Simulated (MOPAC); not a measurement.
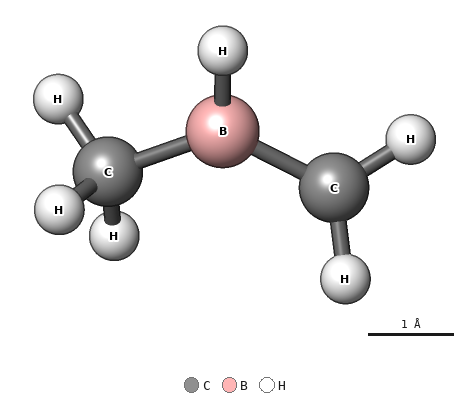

*The structure (ball-and-stick view, seen at a tilt).*

Bond lengths as drawn: B–C 1.49 to 1.54 Å, B–H 1.17 Å and C–H 1.09 to 1.11 Å.

## Run report: C$_{2}$H$_{6}$B, frequency calculation (part 1 of 2)

The run: frequency calculation of C$_{2}$H$_{6}$B, multiplicity 2, SMILES [CH2]BC. Method and program: MNDO, unrestricted (MOPAC 23.2.5).

The geometry was optimised with MNDO.

**The program's output**
```
MOPAC v23.2.5
MNDO CALCULATION RESULTS

 *  MNDO       - The MNDO Hamiltonian to be used
 *  DOUBLET    - SPIN STATE DEFINED AS A DOUBLET
 *  UHF        - UNRESTRICTED HARTREE-FOCK CALCULATION
 *  FORCE      - FORCE CALCULATION SPECIFIED
 *  THREADS=1  - MULTI-THREADING NOT USED
 *  AUX        - OUTPUT AUXILIARY INFORMATION
 *  THERMO     - THERMODYNAMIC QUANTITIES TO BE CALCULATED
MNDO FORCE UHF DOUBLET THERMO(298,398,100) THREADS=1 AUX(PRECISION=6)
 C2H6B

   ATOM   CHEMICAL          X               Y               Z
  NUMBER   SYMBOL      (ANGSTROMS)     (ANGSTROMS)     (ANGSTROMS)

     1       C         -0.80086200  *   0.73475700  *  -1.03918400  *
     2       B          0.19113500  *   0.51670700  *   0.05690100  *
     3       C          0.49658900  *  -0.84041800  *   0.72550900  *
     4       H         -0.92285000  *   0.05524400  *  -1.87874700  *
     5       H         -1.45278800  *   1.60459400  *  -1.05863600  *
     6       H          0.79047200  *   1.44934800  *   0.42252700  *
     7       H         -0.24148400  *  -1.63871200  *   0.50972300  *
     8       H          1.48989800  *  -1.18166100  *   0.35494200  *
     9       H          0.56254600  *  -0.72839500  *   1.82824700  *

          CARTESIAN COORDINATES

    NO.       ATOM           X           Y           Z

     1         C         -0.8009      0.7348     -1.0392
     2         B          0.1911      0.5167      0.0569
     3         C          0.4966     -0.8404      0.7255
     4         H         -0.9229      0.0552     -1.8787
     5         H         -1.4528      1.6046     -1.0586
     6         H          0.7905      1.4493      0.4225
     7         H         -0.2415     -1.6387      0.5097
     8         H          1.4899     -1.1817      0.3549
     9         H          0.5625     -0.7284      1.8282

           Empirical Formula: C2 H6 B  =     9 atoms

      MOLECULAR POINT GROUP   :   C1

 DOUBLET STATE CALCULATION

          UHF CALCULATION, NO. OF ALPHA ELECTRONS =    9
                           NO. OF BETA  ELECTRONS =    8

          HEAT OF FORMATION =       2.821495 KCALS/MOLE

          CARTESIAN COORDINATE DERIVATIVES

   NUMBER  ATOM         X            Y            Z

     1       C     -0.025937    -0.009582     0.022476
     2       B      0.011087     0.002965    -0.002686
     3       C     -0.010277     0.036754     0.007652
     4       H      0.013957    -0.015316    -0.006836
     5       H     -0.009884     0.024734    -0.009192
     6       H      0.012822    -0.020758     0.000053
     7       H      0.019007    -0.026722     0.003377
     8       H     -0.018300     0.013457    -0.009447
     9       H      0.007525    -0.005532    -0.005398

 DIPOLE           X         Y         Z       TOTAL
 POINT-CHG.    -0.198     0.344     0.061     0.402
 HYBRID        -0.192     0.037     0.026     0.197
 SUM           -0.389     0.382     0.087     0.552

          GRADIENT NORM =   0.08122

          MOLECULAR WEIGHT =   40.88

          ROTATIONAL CONSTANTS IN CM(-1)

          A =    1.43604724   B =    0.27022853   C =    0.24240151

           PRINCIPAL MOMENTS OF INERTIA IN UNITS OF 10**(-40)*GRAM-CM**2

          A =       19.4929   B =      103.5892   C =      115.4809

          ORIENTATION OF MOLECULE IN FORCE CALCULATION

    NO.       ATOM         X         Y         Z

     1          C      -1.3118   -0.4603   -0.0018
     2          B       0.1825   -0.4603   -0.0018
     3          C       1.0737    0.7998   -0.0018
     4          H      -1.9095    0.2192    0.6004
     5          H      -1.8858   -1.1596   -0.6048
     6          H       0.7125   -1.5003    0.0141
     7          H       0.5420    1.7422   -0.2418
     8          H       1.5111    0.9021    1.0174
     9          H       1.9100    0.6887   -0.7237

    FIRST DERIVATIVES WILL BE USED IN THE CALCULATION OF SECOND DERIVATIVES

          ESTIMATED TIME TO COMPLETE CALCULATION =        0.00 SECONDS

    FOR POINT-GROUP C1   THERE ARE   1 UNIQUE SYMMETRY FUNCTIONS.

 STEP:   1 TIME =     0.00 SECS, INTEGRAL =      0.00 TIME LEFT: 172800.00
 STEP:   2 TIME =     0.01 SECS, INTEGRAL =      0.01 TIME LEFT: 172799.99
 STEP:   3 TIME =     0.01 SECS, INTEGRAL =      0.02 TIME LEFT: 172799.98
 STEP:   4 TIME =     0.01 SECS, INTEGRAL =      0.02 TIME LEFT: 172799.98
 STEP:   5 TIME =     0.00 SECS, INTEGRAL =      0.02 TIME LEFT: 172799.98
 STEP:   6 TIME =     0.01 SECS, INTEGRAL =      0.03 TIME LEFT: 172799.97
 STEP:   7 TIME =     0.00 SECS, INTEGRAL =      0.03 TIME LEFT: 172799.97
 STEP:   8 TIME =     0.00 SECS, INTEGRAL =      0.03 TIME LEFT: 172799.97
 STEP:   9 TIME =     0.00 SECS, INTEGRAL =      0.03 TIME LEFT: 172799.97
 STEP:  10 TIME =     0.00 SECS, INTEGRAL =      0.03 TIME LEFT: 172799.97
 STEP:  11 TIME =     0.01 SECS, INTEGRAL =      0.04 TIME LEFT: 172799.96
 STEP:  12 TIME =     0.00 SECS, INTEGRAL =      0.04 TIME LEFT: 172799.96
 STEP:  13 TIME =     0.01 SECS, INTEGRAL =      0.05 TIME LEFT: 172799.95
 STEP:  14 TIME =     0.00 SECS, INTEGRAL =      0.05 TIME LEFT: 172799.95
 STEP:  15 TIME =     0.01 SECS, INTEGRAL =      0.05 TIME LEFT: 172799.95
 STEP:  16 TIME =     0.00 SECS, INTEGRAL =      0.05 TIME LEFT: 172799.95
 STEP:  17 TIME =     0.01 SECS, INTEGRAL =      0.06 TIME LEFT: 172799.94
 STEP:  18 TIME =     0.00 SECS, INTEGRAL =      0.06 TIME LEFT: 172799.94
 STEP:  19 TIME =     0.01 SECS, INTEGRAL =      0.07 TIME LEFT: 172799.93
 STEP:  20 TIME =     0.00 SECS, INTEGRAL =      0.07 TIME LEFT: 172799.93
 STEP:  21 TIME =     0.01 SECS, INTEGRAL =      0.08 TIME LEFT: 172799.92
 STEP:  22 TIME =     0.00 SECS, INTEGRAL =      0.08 TIME LEFT: 172799.92
 STEP:  23 TIME =     0.00 SECS, INTEGRAL =      0.08 TIME LEFT: 172799.92
 STEP:  24 TIME =     0.01 SECS, INTEGRAL =      0.09 TIME LEFT: 172799.91
 STEP:  25 TIME =     0.00 SECS, INTEGRAL =      0.09 TIME LEFT: 172799.91
 STEP:  26 TIME =     0.01 SECS, INTEGRAL =      0.09 TIME LEFT: 172799.91
 STEP:  27 TIME =     0.00 SECS, INTEGRAL =      0.09 TIME LEFT: 172799.91

(To convert to Hartree/Bohr^2, multiply by (10^(-21) x N x a0^2)/(4.184 x 627.51) =  0.0642)

           FORCE MATRIX IN MILLIDYNES/ANGSTROM

                  C  1       B  2       C  3       H  4       H  5       H  6
 ------------------------------------------------------------------------------
     C    1  13.370483
     B    2   5.039632  12.396009
     C    3   0.496578   4.383933  14.559189
     H    4   5.829080   0.504103   0.029883   6.450122
     H    5   5.825132   0.522252   0.069390   0.580820   6.449216
     H    6   0.482201   4.396050   0.456950   0.065013   0.022789   4.747020
     H    7   0.024410   0.516478   5.269763   0.007420   0.001849   0.065632
     H    8   0.067138   0.528829   5.122629   0.009026   0.007729   0.034041
     H    9   0.079402   0.529074   5.219750   0.006211   0.018247   0.016509

                  H  7       H  8       H  9
 ------------------------------------------
     H    7   6.102549
     H    8   0.589059   5.972882
     H    9   0.590323   0.593087   6.060328

          HEAT OF FORMATION =       2.821495 KCALS/MOLE

          ZERO POINT ENERGY      48.428 KCAL/MOL

           NORMAL COORDINATE ANALYSIS (Total motion = 1 Angstrom)

   Root No.       1         2         3         4         5         6         7         8

                 1 A       2 A       3 A       4 A       5 A       6 A       7 A       8 A

                  77.5     233.8     375.0     671.9     749.1     860.5     893.1    1048.8

           1   -0.0018   -0.0008   -0.0413    0.0005   -0.0106    0.0014   -0.0507   -0.0264
           2   -0.0018   -0.0005   -0.0504   -0.0083   -0.0162   -0.0425   -0.0349    0.0045
           3   -0.0252    0.0079    0.0051   -0.0162   -0.0386    0.0228    0.0159   -0.0387
           4   -0.0021    0.0029   -0.0392   -0.0020   -0.0031   -0.0031    0.0014    0.0112
           5    0.0029   -0.0007    0.0751    0.0064   -0.0014    0.0032   -0.0205   -0.0194
           6    0.0382   -0.0357   -0.0073   -0.0251   -0.0017    0.0020   -0.0052    0.0869
           7    0.0011   -0.0005    0.0616   -0.0018    0.0090   -0.0167    0.0623    0.0092
           8    0.0007    0.0005    0.0063    0.0043    0.0125    0.0154    0.0196    0.0140
           9   -0.0027    0.0172   -0.0005   -0.0139    0.0363   -0.0020   -0.0036   -0.0393
          10   -0.0292    0.0101   -0.1286    0.1208    0.1563    0.0806   -0.0105    0.0327
          11    0.0202    0.2240   -0.1369   -0.0134    0.0046    0.1615    0.0859   -0.0321
          12   -0.0773   -0.2329    0.0128    0.1167    0.1169   -0.1225   -0.0778    0.0681
          13    0.0260   -0.0275    0.0511   -0.1120   -0.1836   -0.0818   -0.1099   -0.1026
          14   -0.0279   -0.2200   -0.1370    0.0030   -0.0044    0.1596    0.0991   -0.0262
          15   -0.0214    0.2869    0.0147    0.0872    0.1252   -0.1255   -0.0795    0.0762
          16    0.0008    0.0052   -0.0377    0.0132    0.0152    0.1077   -0.0379    0.1078
          17    0.0052    0.0005    0.0702    0.0182    0.0074    0.0595   -0.0390    0.0252
          18    0.1077   -0.0834   -0.0141    0.2713   -0.0314   -0.0243    0.0421   -0.2362
          19   -0.0330    0.0017    0.1712    0.0442    0.0021    0.1399   -0.1226    0.0528
          20    0.0304    0.0121    0.0633    0.0480   -0.0173    0.0968   -0.0729    0.0536
          21    0.1909    0.0577   -0.0103    0.0677   -0.0724   -0.0023    0.0139    0.0366
          22    0.2180   -0.0163    0.0602   -0.0799    0.1311   -0.0050    0.0326   -0.0761
          23   -0.0930   -0.0505   -0.0459   -0.1447    0.1921   -0.0654    0.1012   -0.1222
          24   -0.0879    0.0303    0.0059    0.0426   -0.0469    0.0039   -0.0031    0.0230
          25   -0.1522    0.0116    0.0618    0.0498   -0.0692   -0.0268    0.0943    0.0706
          26    0.0471    0.0406   -0.0935    0.0676   -0.1238   -0.1228    0.2279    0.0893
          27   -0.1898    0.0258    0.0134    0.0416   -0.0448    0.0007    0.0141    0.0300

   Root No.       9        10        11        12        13        14        15        16

                 9 A      10 A      11 A      12 A      13 A      14 A      15 A      16 A

                1117.6    1157.1    1366.5    1402.2    1422.7    1441.8    1500.2    2922.7

           1    0.0426   -0.0518   -0.0028    0.0200    0.0269    0.0342   -0.0671   -0.0010
           2   -0.0295    0.0291   -0.0043   -0.0015   -0.0004    0.0011   -0.0086    0.0001
           3   -0.0094    0.0073    0.0000    0.0000    0.0001   -0.0002   -0.0003    0.0007
           4   -0.0343    0.0285    0.0566    0.0122   -0.0090   -0.0286    0.1087    0.0367
           5    0.1003    0.0021    0.0239    0.0111    0.0050   -0.0052    0.0503   -0.0712
           6    0.0280   -0.0277    0.0000    0.0008    0.0001    0.0008    0.0022    0.0010
           7   -0.0020    0.0000    0.0108   -0.0405   -0.0012   -0.0031   -0.0467   -0.0002
           8   -0.0691   -0.0402    0.0087   -0.0032   -0.0379   -0.0223   -0.0564    0.0015
           9   -0.0077    0.0127    0.0048   -0.0064   -0.0245    0.0281    0.0045    0.0000
          10    0.1582   -0.1195   -0.1546   -0.1230   -0.1052   -0.0919    0.0817    0.0042
          11    0.0786   -0.0374   -0.0721   -0.0676   -0.0628   -0.0608    0.0711   -0.0082
          12   -0.0054    0.0083   -0.0624   -0.0564   -0.0507   -0.0467    0.0489   -0.0035
          13   -0.0270    0.0030   -0.1739   -0.1322   -0.1095   -0.0913    0.0543   -0.0019
          14    0.0456   -0.0177    0.0807    0.0701    0.0612    0.0537   -0.0454   -0.0063
          15   -0.0177    0.0065    0.0565    0.0529    0.0493    0.0484   -0.0572   -0.0037
          16   -0.0082    0.4796   -0.0676   -0.0281    0.0110    0.0260   -0.1174   -0.3978
          17    0.1128    0.2348   -0.0403   -0.0082    0.0162    0.0239   -0.0657    0.7763
          18   -0.0771    0.0774    0.0033    0.0024    0.0023    0.0022   -0.0040   -0.0111
          19   -0.2048   -0.0782   -0.0908   -0.0180    0.0860    0.1889    0.1643    0.0097
          20   -0.1724   -0.0896   -0.0607   -0.0079    0.1040    0.0355    0.0672   -0.0122
          21   -0.0043   -0.0209   -0.0278   -0.0285    0.2783   -0.2291   -0.0257    0.0036
          22   -0.0470    0.0313   -0.1181    0.2491   -0.1098   -0.0060    0.0215    0.0001
          23   -0.0355    0.0276   -0.0976   -0.0598    0.2818   -0.0103    0.0789   -0.0012
          24    0.0109   -0.0096    0.0656   -0.1137    0.0035    0.0159   -0.0281    0.0021
          25    0.0131   -0.0051   -0.0965    0.1653    0.0179   -0.0895   -0.0141    0.0056
          26    0.0699   -0.0088   -0.1183    0.0102    0.0030    0.2664    0.1279   -0.0037
          27   -0.0018   -0.0031   -0.0937    0.2107    0.0056   -0.1314   -0.0075   -0.0061

   Root No.      17        18        19        20        21

                17 A      18 A      19 A      20 A      21 A

                3240.8    3260.7    3327.8    3394.3    3412.1

           1    0.0000   -0.0003    0.0000    0.0003    0.0402
           2    0.0000    0.0001    0.0000   -0.0468    0.0000
           3   -0.0000    0.0001    0.0001   -0.0410   -0.0006
           4   -0.0010    0.0023   -0.0013    0.0001    0.0009
           5   -0.0006   -0.0011   -0.0021   -0.0022   -0.0001
           6   -0.0020   -0.0003    0.0001   -0.0011   -0.0000
           7   -0.0072    0.0425   -0.0110    0.0003   -0.0000
           8    0.0039   -0.0304   -0.0228   -0.0000   -0.0001
           9   -0.0531   -0.0085    0.0057   -0.0001   -0.0000
          10    0.0002    0.0006    0.0006   -0.2623   -0.2535
          11   -0.0003   -0.0013   -0.0009    0.2780    0.3084
          12   -0.0002   -0.0008   -0.0006    0.2468    0.2739
          13   -0.0003   -0.0012   -0.0002    0.2596   -0.2357
          14   -0.0003   -0.0013   -0.0000    0.2951   -0.3084
          15   -0.0004   -0.0010   -0.0002    0.2546   -0.2672
          16    0.0004   -0.0040   -0.0015   -0.0036    0.0000
          17   -0.0015    0.0098    0.0019    0.0062    0.0017
          18    0.0000    0.0001    0.0001   -0.0006    0.0007
          19    0.0672   -0.1914   -0.1954   -0.0008   -0.0002
          20   -0.1232    0.3555    0.3227    0.0023    0.0004
          21    0.0081   -0.0983   -0.0831   -0.0006   -0.0001
          22    0.2261   -0.0158    0.0937    0.0004   -0.0000
          23    0.0590   -0.0213    0.0138    0.0000   -0.0002
          24    0.5039   -0.0834    0.2308    0.0006    0.0004
          25   -0.1975   -0.3159    0.2479   -0.0011    0.0005
          26    0.0259    0.0307   -0.0439    0.0000    0.0001
          27    0.1432    0.2855   -0.2162    0.0008   -0.0004

           MASS-WEIGHTED COORDINATE ANALYSIS (NORMAL COORDINATES)

   Root No.       1         2         3         4         5         6         7         8

                 1 A       2 A       3 A       4 A       5 A       6 A       7 A       8 A

                  77.5     233.8     375.0     671.9     749.1     860.5     893.1    1048.8

           1   -0.0137   -0.0054   -0.2647    0.0044   -0.0793    0.0112   -0.3547   -0.1760
           2   -0.0138   -0.0031   -0.3233   -0.0667   -0.1206   -0.3328   -0.2446    0.0302
           3   -0.1904    0.0523    0.0328   -0.1303   -0.2886    0.1788    0.1110   -0.2578
           4   -0.0147    0.0181   -0.2384   -0.0153   -0.0219   -0.0229    0.0096    0.0707
           5    0.0208   -0.0045    0.4571    0.0492   -0.0096    0.0234   -0.1360   -0.1228
           6    0.2741   -0.2248   -0.0442   -0.1920   -0.0123    0.0151   -0.0345    0.5491
           7    0.0083   -0.0033    0.3951   -0.0143    0.0676   -0.1305    0.4360    0.0613
           8    0.0055    0.0036    0.0402    0.0345    0.0930    0.1207    0.1374    0.0933
           9   -0.0202    0.1140   -0.0030   -0.1121    0.2711   -0.0158   -0.0252   -0.2619
          10   -0.0639    0.0194   -0.2390    0.2823    0.3382    0.1827   -0.0213    0.0630
          11    0.0443    0.4306   -0.2544   -0.0313    0.0100    0.3662    0.1741   -0.0620
          12   -0.1694   -0.4476    0.0238    0.2727    0.2529   -0.2777   -0.1577    0.1314
          13    0.0571   -0.0529    0.0950   -0.2617   -0.3972   -0.1854   -0.2227   -0.1980
          14   -0.0612   -0.4229   -0.2545    0.0071   -0.0095    0.3619    0.2009   -0.0505
          15   -0.0470    0.5514    0.0274    0.2037    0.2708   -0.2846   -0.1612    0.1472
          16    0.0017    0.0100   -0.0701    0.0309    0.0328    0.2442   -0.0768    0.2081
          17    0.0113    0.0010    0.1304    0.0425    0.0161    0.1348   -0.0791    0.0486
          18    0.2361   -0.1603   -0.0261    0.6340   -0.0679   -0.0552    0.0853   -0.4560
          19   -0.0724    0.0033    0.3182    0.1034    0.0045    0.3172   -0.2485    0.1019
          20    0.0667    0.0233    0.1177    0.1122   -0.0375    0.2194   -0.1478    0.1034
          21    0.4185    0.1109   -0.0192    0.1582   -0.1566   -0.0051    0.0282    0.0707
          22    0.4780   -0.0313    0.1118   -0.1868    0.2836   -0.0112    0.0661   -0.1470
          23   -0.2039   -0.0971   -0.0852   -0.3381    0.4156   -0.1484    0.2051   -0.2359
          24   -0.1928    0.0583    0.0110    0.0996   -0.1014    0.0088   -0.0063    0.0444
          25   -0.3336    0.0223    0.1149    0.1163   -0.1497   -0.0608    0.1912    0.1362
          26    0.1033    0.0780   -0.1737    0.1579   -0.2679   -0.2785    0.4620    0.1723
          27   -0.4161    0.0496    0.0249    0.0973   -0.0968    0.0015    0.0285    0.0580

   Root No.       9        10        11        12        13        14        15        16

                 9 A      10 A      11 A      12 A      13 A      14 A      15 A      16 A

                1117.6    1157.1    1366.5    1402.2    1422.7    1441.8    1500.2    2922.7
```

Timing: the MOPAC run behind this (9 atoms in its input) took 0.18 s on one thread of AMD EPYC 7R43 (Zen 3). Command: `mopac input.mop`. The host was shared with other jobs.
